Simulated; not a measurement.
# BiP (model cell, started as zinc blende): following an unstable mode

Aim: this structure of BiP (model cell, started as zinc blende) is to be tested for unstable modes, and one is followed downhill.

Main program and level: unnamed code; DFT r2SCAN, scalar-relativistic, plane waves, PAW.

The structure was built from a prototype and need not be the compound's stable phase.

### 1. Starting point

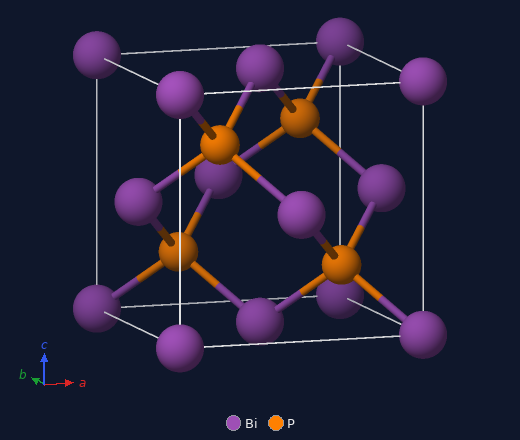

The starting structure, seen slightly off an axis (bismuth purple, phosphorus orange). This picture shows the conventional cell, with its axes. Bonds to atoms that aren't drawn are left out. Some periodic images of atoms are drawn too.

Structure file:

```cif
data_structure
_symmetry_space_group_name_H-M 'F-43m'
_symmetry_Int_Tables_number 216
_cell_length_a 6.4652
_cell_length_b 6.4652
_cell_length_c 6.4652
_cell_angle_alpha 90.000
_cell_angle_beta 90.000
_cell_angle_gamma 90.000
_cell_volume 270.24
loop_
_atom_site_label
_atom_site_type_symbol
_atom_site_symmetry_multiplicity
_atom_site_Wyckoff_symbol
_atom_site_fract_x
_atom_site_fract_y
_atom_site_fract_z
_atom_site_occupancy
Bi1 Bi 4 a 0.00000 0.00000 0.00000 1
P1 P 4 d 0.25000 0.25000 0.75000 1
```

### 2. The dispersion

The cell comes from relaxations at this level that are not shown. Stability and thermal properties need the whole zone. Linear response on a 2×2×2 q mesh gives force constants as far as a supercell of that size would.

Contents of input.yaml:

```yaml
crystal:
  lattice:
    - [0.0, 3.2326122068, 3.2326122068]
    - [3.2326122068, 0.0, 3.2326122068]
    - [3.2326122068, 3.2326122068, 0.0]
  atoms:
    - { symbol: Bi, position: [0.0, 0.0, 0.0] }
    - { symbol: P, position: [0.25, 0.25, 0.25] }
kpoints:
  mp_grid: { grid: [12, 12, 12] }
hamiltonian:
  xc: r2scan
scf:
  occupations: { method: methfessel_paxton, width: 0.2 }
output:
  eigenvalues: true
phonons:
  method: dfpt
  qmesh: [2, 2, 2]
  temperatures: { t_max: 1000, t_step: 50 }
  qpath:
    path:
      - [[0.0, 0.0, 0.0], [-0.5, -0.5, 0.0], [-0.375, -0.375, 0.25]]
      - [[-0.375, 0.0, 0.375], [0.0, 0.0, 0.0], [0.0, 0.0, 0.5], [-0.5, -0.25, 0.25], [-0.5, -0.5, 0.0]]
    npoints: 10
```

Launch:

```sh
> dft run input.yaml --threads 4 --pin off --max-ram 7168MiB --backend cpu --events-out ev --progress --plain --runs-dir out
```

Numbers of over 12 decimals in the logs are rounded to 6 here.

What it wrote:

```text
Warning: phonons: the dynamical matrix that this run interpolates holds no multipole term above the dipole-dipole one, and a site of this crystal is no centre of inversion, so its interpolated transverse optical and acoustic branches and sound speeds can stay off near Gamma, and the density of states and the thermodynamics with them. What a run solves at a wave vector of phonons.qpoints, Gamma apart, where the deck admits one, is free of this, and under fd what a larger phonons.supercell samples
Engine: dft, aarch64-unknown-linux-gnu
Pseudopotentials: kind: paw
Pseudopotential: Bi, paw, valence charge 15, recommended cutoff 500 eV (meta_gga), Bi.paw
Pseudopotential: P, paw, valence charge 5, recommended cutoff 500 eV (meta_gga), P.paw
Functional definition: r2SCAN
  parameter k0 = 0.174
  parameter k1 = 0.065
  parameter a1 = 4.9479
  exchange = r2scan_x(k0 = k0, k1 = k1, a1 = a1)
  correlation = r2scan_c
Crystal: 2 atoms, lattice volume = 67.560 Å³
Basis set: ecut = 500 eV, 1687 PW (Γ), exchange–correlation on 180×180×180 points (125 copies of the dense FFT grid, shifted against one another)
Bands: 14, of which v1, the nominal top of the filled ones, is band 10 counted from 1 (9 counted from 0)
Symmetry: 24 space group operations
k-points: 280 of 1728 (irreducible under 4 space group operations, time reversal used)
Non-local potential: Bi, projectors of the file, l = 0: 2, l = 1: 2, l = 2: 2, l = 3: 2
Non-local potential: P, projectors of the file, l = 0: 2, l = 1: 2, l = 2: 2
PAW form: soft (Blöchl's): semilocal exchange-correlation on the pseudo side does not see the compensation charge
PAW frozen core: Bi, regenerated for the run's functional (the file was generated under x = pbe(κ = 0.804, μ = 0.219515), c = pbe(β = 0.066725))
PAW frozen core: P, regenerated for the run's functional (the file was generated under x = pbe(κ = 0.804, μ = 0.219515), c = pbe(β = 0.066725))
PAW one-centre angular grid: Bi, 590 points (default); XC on 160 Gauss nodes
PAW one-centre angular grid: P, 302 points (default); XC on 160 Gauss nodes
Initial density: superposition of atomic densities (neutral atoms: chi_scale 0, normalization atom), corrected by the library's trained network
Initial wavefunctions: pseudopotential atomic-orbital guess
Functional: x = r2scan, c = r2scan; τ floored in thin density (d = 2e-4 eV/Å³)
SCF iter   1: F=—  HF=-13169.388003 eV  |F-HF|=—  |Δ(HF+E_count)|=         —  Δρ=2.93e-3  dr2=5.09e-3  dr2_τ=2.65e-3  ethr=1.77e-3  ⟨swp⟩=5.4  Hψ=22736  notcnv=0
preconditioner: auto → Kerker (q_TF=auto, 2.227 Å⁻¹)  [metal: Δε(μ)=0.046 eV  Ē_g=9.311 eV  σ=0.200 eV  W_gap=0.19  n_scr=14 (ndim 8)  ℏωp=14.3 eV  f_vac=0.025  D(μ)=0.89/eV (n_scr^D=0)]
SCF iter   2: F=—  HF=-13169.391883 eV  |F-HF|=—  |Δ(HF+E_count)|=   3.88e-3  S|Δr|=    0.00e0  Δρ=1.73e-3  dr2=1.94e-3  dr2_τ=7.85e-5  ethr=2.55e-5  ⟨swp⟩=2.7  Hψ=9298  notcnv=0
SCF iter   3: F=—  HF=-13169.391999 eV  |F-HF|=—  |Δ(HF+E_count)|=   1.16e-4  S|Δr|=    0.00e0  Δρ=2.75e-4  dr2=1.03e-4  dr2_τ=2.61e-6  ethr=9.71e-6  ⟨swp⟩=2.2  Hψ=5643  notcnv=0
SCF iter   4: F=—  HF=-13169.392026 eV  |F-HF|=—  |Δ(HF+E_count)|=   2.77e-5  S|Δr|=    0.00e0  Δρ=1.19e-4  dr2=1.58e-5  dr2_τ=1.87e-7  ethr=5.15e-7  ⟨swp⟩=2.0  Hψ=4901  notcnv=0
SCF iter   5: F=—  HF=-13169.392027 eV  |F-HF|=—  |Δ(HF+E_count)|=   4.23e-7  S|Δr|=    0.00e0  Δρ=3.58e-5  dr2=2.00e-6  dr2_τ=6.84e-8  ethr=7.89e-8  ⟨swp⟩=2.0  Hψ=4897  notcnv=0
SCF iter   6: F=—  HF=-13169.392036 eV  |F-HF|=—  |Δ(HF+E_count)|=   8.98e-6  S|Δr|=    0.00e0  Δρ=1.45e-5  dr2=1.93e-7  dr2_τ=7.73e-9  ethr=9.99e-9  ⟨swp⟩=2.0  Hψ=4927  notcnv=0
SCF iter   7: F=—  HF=-13169.392036 eV  |F-HF|=—  |Δ(HF+E_count)|=   1.12e-7  S|Δr|=    0.00e0  Δρ=3.74e-6  dr2=9.92e-9  dr2_τ=4.61e-10  ethr=9.65e-10  ⟨swp⟩=3.0  Hψ=8121  notcnv=0
SCF iter   8: F=—  HF=-13169.392036 eV  |F-HF|=—  |Δ(HF+E_count)|=   1.11e-8  S|Δr|=    0.00e0  Δρ=9.11e-7  dr2=6.97e-10  dr2_τ=9.52e-12  ethr=4.96e-11  ⟨swp⟩=2.1  Hψ=5406  notcnv=0
SCF iter   9: F=—  HF=-13169.392036 eV  |F-HF|=—  |Δ(HF+E_count)|=  3.20e-10  S|Δr|=    0.00e0  Δρ=2.03e-7  dr2=6.79e-11  dr2_τ=2.99e-13  ethr=3.49e-12  ⟨swp⟩=2.0  Hψ=5114  notcnv=0
SCF iter  10: F=-13169.392036 eV  HF=-13169.392036 eV  |F-HF|=3.64e-12  |Δ(HF+E_count)|=  9.64e-11  S|Δr|=    0.00e0  Δρ=7.36e-8  dr2=7.11e-12  dr2_τ=7.25e-14  ethr=1.00e-12  ⟨swp⟩=8.7  Hψ=25393  notcnv=0
SCF 1 converged in 10 iterations: F = -13169.392036 eV  dr2 = 7.11e-12
  Residual-converged pass: ⟨swp⟩=1.1  Hψ=5078  notcnv=0  max |occ|·‖R‖ = 7.1e-9 eV (tolerance 1.0e-8 eV)  dr2=7.11e-12  dr2_τ=7.25e-14  dr2_onsite=7.34e-14  max |Δocc| = 2.1e-10
  greatest PAW one-centre occupation: 0.986 electrons in one spin orbital (limit 2), on the Bi atom at site 0 (counted from 0), in its partial waves of l = 2
Basis set: ecut = 500 eV, 1687 PW (Γ), exchange–correlation on 144×144×144 points (64 copies of the dense FFT grid, shifted against one another)
k-points: 72 of 1728 (time reversal used)
Initial density: read from a saved state, or passed on in memory by an earlier SCF of this step, an earlier step, the calling program or the single point that the run made first
iter 1 solved again at ethr=4.96e-8 eV; its pass at ethr=3.10e-3 eV (dr2=9.93e-6 eV) is discarded
SCF iter   1: F=—  HF=-13169.392039 eV  |F-HF|=—  |Δ(HF+E_count)|=         —  Δρ=2.38e-7  dr2=5.16e-11  dr2_τ=4.76e-12  ethr=4.96e-8  ⟨swp⟩=5.0  Hψ=9691  notcnv=0
eigensolver tolerance schedule: the retry pair's looser diagonalisation over-reported the residual by 192353.12 of it (diagonalisation noise at an unbounded share of the residual, at the tolerance the schedule requests for it); recorded, not acted on — ethr = c·dr2/N_el stays at c = 1.0e-1
preconditioner: auto → Kerker (q_TF=auto, 2.227 Å⁻¹)  [metal: Δε(μ)=0.032 eV  Ē_g=9.292 eV  σ=0.200 eV  W_gap=0.13  n_scr=14 (ndim 8)  ℏωp=14.3 eV  f_vac=0.034  D(μ)=0.88/eV (n_scr^D=0)]
SCF iter   2: F=—  HF=-13169.392036 eV  |F-HF|=—  |Δ(HF+E_count)|=   3.31e-6  S|Δr|=    0.00e0  Δρ=1.06e-7  dr2=5.02e-12  dr2_τ=5.56e-12  ethr=1.00e-12  ⟨swp⟩=5.0  Hψ=6334  notcnv=0
SCF iter   3: F=-13169.392036 eV  HF=-13169.392036 eV  |F-HF|=7.28e-12  |Δ(HF+E_count)|=  2.18e-11  S|Δr|=    0.00e0  Δρ=7.30e-8  dr2=2.68e-12  dr2_τ=1.39e-13  ethr=1.00e-12  ⟨swp⟩=1.1  Hψ=2309  notcnv=0
SCF 2 converged in 3 iterations: F = -13169.392036 eV  dr2 = 2.68e-12
phonons: the bands overlap, so this run is a metal and interpolates without the dipole-dipole term. If the crystal is really an insulator or semiconductor, its LO-TO splitting is missing
DFPT response loops at Γ: preconditioner auto → Kerker (q_TF=auto, 2.227 Å⁻¹) (partly filled bands, converged f_vac=0.034); β = 1.00, the filter's whole step (`scf.mixing.beta` (0.50) is not read by the response loops under this deck's `scf.mixing.preconditioner`; to damp them name `kerker` or `kerker_dos`, under which they read `scf.mixing.beta`, and type it under 1.00, their step now; both keys bind the ground state too); Broyden in place of MSR1
NSCF: frozen V_eff on 72 k-points
WARN: eigensolver did not converge in 32 slots of this pass, the one above among them; of largest residual over every band (k=15): 1 band(s) unlocked (lowest unlocked band 13, counted from 0; max residual 1.88e-1 eV among the unlocked bands, 1.88e-1 eV over every band); of lowest unlocked band (k=2): band 13
NSCF: frozen V_eff on 952 k-points
DFPT response loops at q = (0, 0, -0.5) (fractional): mixed as the last ones told, above
NSCF: frozen V_eff on 560 k-points
DFPT response loops at q = (0, -0.5, -0.5) (fractional): mixed as the last ones told, above
SCF converged after 10 iterations
Stability not checked: this state was not tested for a lower state beside it, because cold or Methfessel-Paxton smearing, or corrected tetrahedra, fill the levels in a way that the test cannot read (fill_not_monotonic; see scf.lower_state_search)
Free energy (F): -13169.392036 eV
Harris-Foulkes:  -13169.392036 eV  (|F-HF|=3.64e-12)
Internal energy: -13169.391040 eV  (E = F + TS)
E sigma→0 (E₀):  -13169.391787 eV
Entropy (-TS):   -0.000996 eV (-0.498 meV/atom)
Fermi energy:    6.391544 eV
--- Per-component energies (eV) ---
  E_band       = -170.768719
  E_kinetic    = 367.891734
  E_local      = -1897.622096  (includes V_loc(G=0)·N_el)
  E_nonlocal   = 595.585310
  E_hartree    = 636.102048
  E_xc         = -197.885979
  E_vxc        = -219.901156  (∫ρ·V_xc dr)
  E_paw        = -11263.836356  (= ΣΔE_a)
  E_vpaw       = -302.872219  (= ΣTr[D̂ρ^β])
  E_aug_tail   = -0.000264  (compensation charges beyond the density's cutoff)
  E_vtau       = 13.945823  (kinetic-family band-sum trace: ∫τ·v_τ [+ j·A + Jᵃ·Aᵃ] dr)
  E_ewald      = -1410.410141
  E_core_change = 0.784705  (= ΣΔE_core)
  E_smearing   = -0.000996  (= −TS)
  E_closure    = 0.000000  (closes the sum)
  Σ components = -13169.392036   (vs F -13169.392036, Δ=0.00e0)
--- Band table (eV; the first three rows and the last of 280) ---
  k-point 0: bands = [... 6 lower, 0.1073, 4.4399, 4.4399, 4.4399, 7.2908, 7.2908, 7.2908, 10.8946]
  k-point 1: bands = [... 6 lower, -0.1240, 4.3529, 4.3529, 4.4394, 7.3867, 7.4155, 7.4155, 11.2204]
  k-point 2: bands = [... 6 lower, -0.7112, 4.1459, 4.1459, 4.3591, 7.7153, 7.7153, 7.7796, 11.9679]
  k-point 279: bands = [... 6 lower, -4.0964, 2.1252, 2.1946, 6.7738, 8.0444, 8.9089, 10.1287, 12.7415]
--- Phonons (Γ-DFPT): 2 representative perturbations + reference, on 280 of 1728 k-points (Σ response iterations 15) ---
  k mesh reduced under 4 symmetry operations, with k and −k counted as one. Each operation leaves every solved perturbation unchanged. A smaller set is not considered because the functional reads the kinetic-energy density
  ASR residual: 1.084e-4 → 0.000e0 eV/Å²; symmetrization residual: 6.276e-6 eV/Å²
  ASR residual per site (eV/Å²): 3.34e-5 1.08e-4
  Γ frequencies (cm⁻¹): 0.00 0.00 0.00 217.53 217.53 217.53
--- Phonons (arbitrary-q DFPT): 3 irreducible q on the 2×2×2 mesh ---
  q = [0.0000, 0.0000, 0.0000] (star 1, of the zone-centre solve; hermiticity 2.67e-6, symmetrization 1.28e-13): 0.00 0.00 0.00 217.53 217.53 217.53
  q = [0.0000, 0.0000, -0.5000] (star 4, 2 solved perturbations on 476 of 1728 k-point pairs; hermiticity 1.87e-6, symmetrization 2.53e-13): 6.83 6.83 82.75 190.65 190.65 190.76
  q = [0.0000, -0.5000, -0.5000] (star 3, 4 solved perturbations in 886 linear systems a pass and spin channel, the states on 280 of 1728 k-point pairs; hermiticity 1.05e-5, symmetrization 6.47e-13): -56.73 -56.73 64.24 74.37 74.37 221.97
  sum rule: each row above includes the acoustic sum rule's correction from the zone centre's row sums; it moved no ω² by more than (0.98 cm⁻¹)²
  mesh force constants: q→R imaginary residual 1.09e-17; ASR residual 1.084e-4 → 0.000e0 eV/Å²; symmetrization residual 3.553e-15 eV/Å²
  interpolated dispersion: 62 rows × 6 modes
  density of states and harmonic sums: on the 18×18×18 q-mesh, interpolated from the force constants of a 2×2×2 supercell (no non-analytic term)
  largest difference from the sums on the solved wave vectors: F 1.10e-1 eV, S 1.15e-4 and C_V 1.33e-5 eV/K
  zero-point energy: 0.037866 eV/cell   skipped modes (ω ≤ 0): 214, of them read as no rigid motion or as one in doubt: 211 (1.070e0 modes/cell left out, lowest -59.45 cm⁻¹)   left out of the sums: 1.78e-1 of the cell's modes: C_V's classical limit lies that fraction below 3 k_B per atom; for a crystal, a wire or a layer, F and S can be off by more, and a phonons.interpolated_qmesh denser along its periods is the remedy for the sampling
```

Wall time 5.3 min (4 threads of Arm Neoverse V2, shared host); peak memory 3 GiB.

This step gave:

```yaml
volume_per_atom: 33.78 Å³
gap_on_the_k_mesh: 0 eV
sum_rule_residual_before_enforcement: 1.08e-4 eV/Å²
lowest_frequency_on_the_path: -59.47 cm⁻¹
point_group: -43m
highest_frequency_on_the_path_or_at_a_solved_wavevector: 226.2 cm⁻¹
highest_optical_mode_at_the_zone_centre_no_lo_to_term: 217.5 cm⁻¹
lowest_optical_zone_centre_mode: 217.5 cm⁻¹
lowest_mode_on_the_q_mesh_acoustic_modes_at_gamma_apart: -56.73 cm⁻¹
```

Frequencies (cm⁻¹) solved at each irreducible wavevector; negative means imaginary. Frequencies by wavevector, by row:

| q in reciprocal lattice units | star | mode 1 | mode 2 | mode 3 | mode 4 | mode 5 | mode 6 |
| --- | --- | --- | --- | --- | --- | --- | --- |
| 0 0 0 | 1 | 0 | 0 | 0 | 217.5 | 217.5 | 217.5 |
| 0 0 -0.5 | 4 | 6.8 | 6.8 | 82.8 | 190.7 | 190.7 | 190.8 |
| 0 -0.5 -0.5 | 3 | -56.7 | -56.7 | 64.2 | 74.4 | 74.4 | 222 |

Interpolated from a 2×2×2 q mesh. Phonon branches along the path, in cm⁻¹:

| point | branch 1 | branch 2 | branch 3 | branch 4 | branch 5 | branch 6 |
| --- | --- | --- | --- | --- | --- | --- |
| Γ | 0 | 0 | 0 | 218 | 218 | 218 |
| X | -57 | -57 | 64 | 74 | 74 | 222 |
| U | -26 | 30 | 67 | 115 | 116 | 202 |
| jump to K | -26 | 30 | 67 | 115 | 116 | 202 |
| Γ | 0 | 0 | 0 | 218 | 218 | 218 |
| L | 7 | 7 | 83 | 191 | 191 | 191 |
| W | -60 | 50 | 68 | 101 | 165 | 171 |
| X | -57 | -57 | 64 | 74 | 74 | 222 |

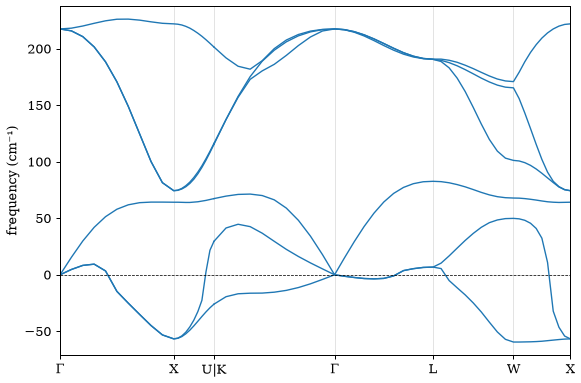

Phonon branches along the path.

Symmetry leaves 3 wavevectors to solve. The lowest mode among them, the acoustic zeros apart, lies at q = (0, -0.5, -0.5) and is imaginary, 56.7i cm⁻¹, so the energy falls along it.

### 3. The mode frozen in, largest atomic shift 0 Å

The mode followed lies at q = (0, -0.5, -0.5) with frequency 56.7i cm⁻¹ and is 2-fold degenerate, the softest among the wavevectors solved. At small amplitude the distorted cell has space group no. 31 by a symmetry search on the positions. The undistorted cell that holds it gives the zero of energy on the same k mesh.

System of this step: BiP (model cell, started as zinc blende). It takes space group F-43m (No. 216, cubic). The conventional cell has a = 6.465 Å, b = 6.465 Å, c = 6.465 Å, α = 90.00°, β = 90.00°, γ = 90.00°. Nearest to Bi lie 4 P at 2.80 Å. P has 4 Bi at 2.80 Å nearest. Farther neighbours are not listed.

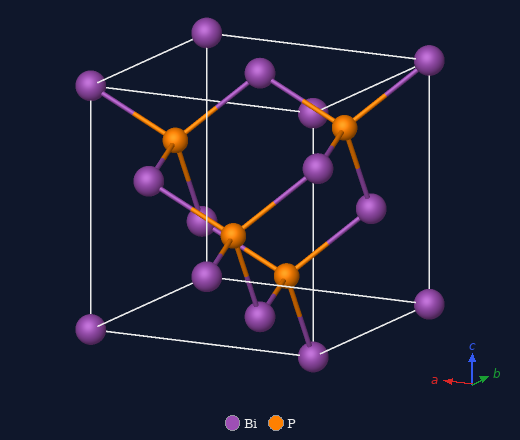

The cell of this step (bismuth purple, phosphorus orange). Bonds to atoms that aren't drawn are left out. Some periodic images of atoms are drawn too.

Contents of input.yaml:

```yaml
crystal:
  lattice:
    - [0.0, -3.2326122068, -3.2326122068]
    - [0.0, 3.2326122068, -3.2326122068]
    - [6.4652244135, 0.0, 0.0]
  atoms:
    - { symbol: Bi, position: [0.5, 0.5, 0.5] }
    - { symbol: Bi, position: [0.0, 0.0, 0.0] }
    - { symbol: P, position: [0.0, 0.5, 0.75] }
    - { symbol: P, position: [0.5, 0.0, 0.25] }
kpoints:
  mp_grid: { grid: [10, 10, 8] }
hamiltonian:
  xc: r2scan
scf:
  occupations: { method: methfessel_paxton, width: 0.2 }
output:
  forces: true
  stress: true
  eigenvalues: true
```

What it wrote:

```text
[...]
Crystal: 4 atoms, lattice volume = 135.120 Å³
Basis set: ecut = 500 eV, 3411 PW (Γ), exchange–correlation on 144×144×192 points (64 copies of the dense FFT grid, shifted against one another)
Bands: 24, of which v1, the nominal top of the filled ones, is band 20 counted from 1 (19 counted from 0)
Symmetry: 16 space group operations
[...]
P = ⅓ Tr σ = 0.0296 GPa (0.296 kbar)
--- Band table (eV; the first three rows and the last of 105) ---
  k-point 0: bands = [... 16 lower, 4.4439, 4.4439, 4.4444, 5.7197, 6.0295, 7.2922, 7.2925, 7.2925]
  k-point 1: bands = [... 16 lower, 4.3073, 4.3073, 4.5981, 5.7145, 6.0832, 7.1647, 7.4807, 7.4807]
  k-point 2: bands = [... 16 lower, 3.9837, 3.9837, 4.9748, 5.7309, 6.1846, 6.8729, 7.9580, 7.9580]
  k-point 104: bands = [... 16 lower, 2.1972, 2.1972, 6.7782, 6.7782, 8.0459, 8.0459, 8.9120, 8.9120]
[key lines of the parts left out:]
SCF converged after 6 iterations
Free energy (F): -26338.782198 eV
Fermi energy:    6.402946 eV
```

Wall time 15 s (4 threads); peak memory 0.86 GiB.

This step gave:

| Property | Result |
| --- | --- |
| pressure | 0.02958 GPa |
| energy from the undistorted cell | 0 meV/atom |

The run ends at a pressure of 0.03 GPa.

### 4. The mode frozen in, largest atomic shift 0.14 Å

The atoms are moved along the unstable eigenvector, the largest shift by 0.14 Å, with the cell fixed.

input.yaml, the sections that differ from step 3:

```yaml
crystal:
  lattice:
    - [0.0, -3.2326122068, -3.2326122068]
    - [0.0, 3.2326122068, -3.2326122068]
    - [6.4652244135, 0.0, 0.0]
  atoms:
    - { symbol: Bi, position: [0.5063308773, 0.5, 0.5] }
    - { symbol: Bi, position: [-0.0063308773, 0.0, 0.0] }
    - { symbol: P, position: [0.0306238246, 0.5, 0.75] }
    - { symbol: P, position: [0.4693761754, 0.0, 0.25] }
# kpoints, hamiltonian, scf, output: as in step 3
```

What it wrote:

```text
[...]
Crystal: 4 atoms, lattice volume = 135.120 Å³
Basis set: ecut = 500 eV, 3411 PW (Γ), exchange–correlation on 144×144×192 points (64 copies of the dense FFT grid, shifted against one another)
Bands: 24, of which v1, the nominal top of the filled ones, is band 20 counted from 1 (19 counted from 0)
Symmetry: 4 space group operations
[...]
P = ⅓ Tr σ = 0.0091 GPa (0.091 kbar)
--- Band table (eV; the first three rows and the last of 180) ---
  k-point 0: bands = [... 16 lower, 4.4402, 4.4765, 4.4855, 5.6147, 6.0384, 7.2638, 7.2689, 7.4383]
  k-point 1: bands = [... 16 lower, 4.3030, 4.3362, 4.6367, 5.6406, 6.0719, 7.1426, 7.4557, 7.6176]
  k-point 2: bands = [... 16 lower, 3.9819, 4.0060, 5.0055, 5.6922, 6.1592, 6.8537, 7.9393, 8.0742]
  k-point 179: bands = [... 16 lower, 2.2042, 2.2042, 6.7314, 6.7314, 8.0355, 8.0355, 8.9551, 8.9551]
[key lines of the parts left out:]
SCF converged after 7 iterations
Free energy (F): -26338.789376 eV
Fermi energy:    6.355302 eV
```

Run time: 25 s. Hardware: 4 threads; peak memory 1.1 GiB; 99 s of CPU time.

This step gave:

```yaml
pressure: 0.009131 GPa
energy_from_the_undistorted_cell: -1.936 meV/atom
```

The energy, extrapolated to zero smearing, is -1.94 meV/atom against the undistorted cell.

The run ends at a pressure of 0.01 GPa, with forces up to 0.13 eV/Å.

### 5. Energy along the mode, all amplitudes (two of the runs are shown above)

An imaginary frequency means negative curvature, so the energy should fall and then rise again as anharmonic terms take over.

This step gave:

| Quantity | Value |
| --- | --- |
| depth at the lowest point sampled | 1.936 meV/atom |
| largest atomic shift at that point | 0.14 Å |

The energy from the parent by largest atomic shift:

| largest atomic shift (Å) | energy from the parent (meV/atom) |
| --- | --- |
| 0.000 | 0 |
| 0.040 | -0.219 |
| 0.080 | -0.825 |
| 0.140 | -1.94 |
| 0.220 | -1.69 |
| 0.320 | 5.96 |

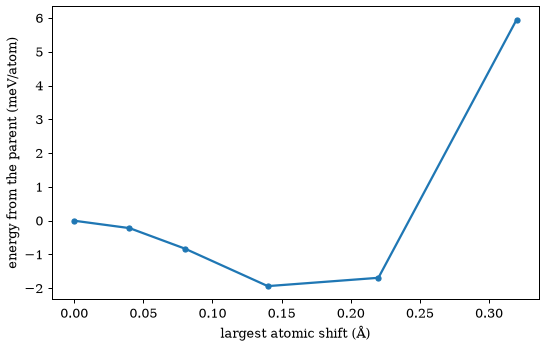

Energy from the parent against largest atomic shift.

Displacement at unit largest shift by atom:

| atom | x (Å) | y (Å) | z (Å) | size |
| --- | --- | --- | --- | --- |
| Bi1 | 0.000 | -0.146 | -0.146 | 0.206 |
| Bi2 | 0.000 | 0.146 | 0.146 | 0.206 |
| P3 | 0.000 | -0.707 | -0.707 | 1.000 |
| P4 | 0.000 | 0.707 | 0.707 | 1.000 |

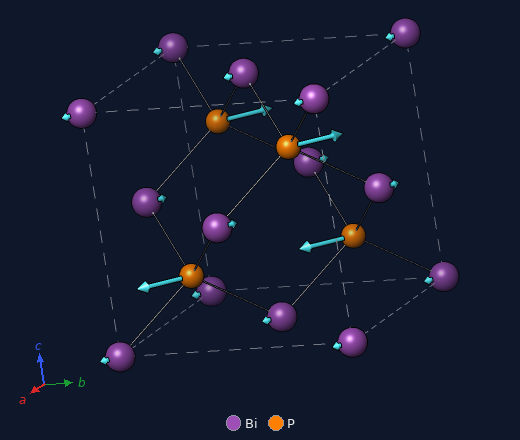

Displacement at unit largest shift as arrows, the longest 1.000 Å. Bonds to atoms that aren't drawn are left out. Some periodic images of atoms are drawn too.

The lowest of the steps tried is at 0.14 Å, 1.94 meV/atom below the parent; the bottom of the well need not coincide with a step.

[end of part 1 of 3]

[Logs are printed without paths, hosts, clocks, repeated set-up lines and the standing remarks that a program may print on its own settings, such as how far it seeks lower states.]

[Hosts, paths, dates, database ids (printed as entryN), source tags and the programs' standing remarks are cut or masked in the printed files.]
